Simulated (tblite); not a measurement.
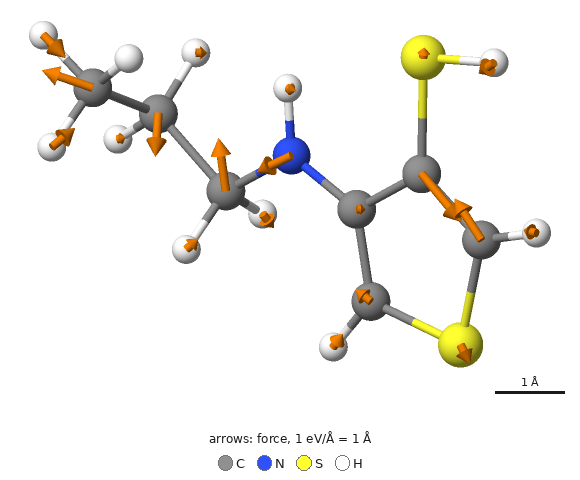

Starting geometry of C7H11NS2 with the computed forces as orange arrows. A ball-and-stick model, seen at a tilt.

Computed with GFN2-xTB geometry optimisation, gas phase in tblite. 

**Is this structure relaxed? If not, where do the atoms go?**

It isn't relaxed: the largest force vector, on a C atom, is 0.98 eV/Å. The final displacements have little in common with the starting forces (cosine between the two patterns 0.10). The atom that moves furthest after the best rigid fit is an H atom (0.26 Å). By element the largest moves are H 0.26 Å, N 0.15 Å, C 0.15 Å, S 0.14 Å. Near-neighbour distances that change, for instance: C–C 1.546 → 1.526 Å, C–C 1.376 → 1.356 Å, C–H 1.106 → 1.087 Å, H–S 1.344 → 1.329 Å. Bond angles that change, for instance: C–N–H 119.9° → 113.7°, N–C–H 111.4° → 107.9°, C–S–H 98.6° → 95.6°. After 83 geometry steps the energy has fallen by 9.83 kJ/mol.

The GFN2-xTB geometry optimisation behind this (21 atoms in its input) took 1.1 s of wall time on one thread of Intel Xeon at 2.7 GHz, with a peak memory of 0.18 GiB. The host was shared, so the time is rough.
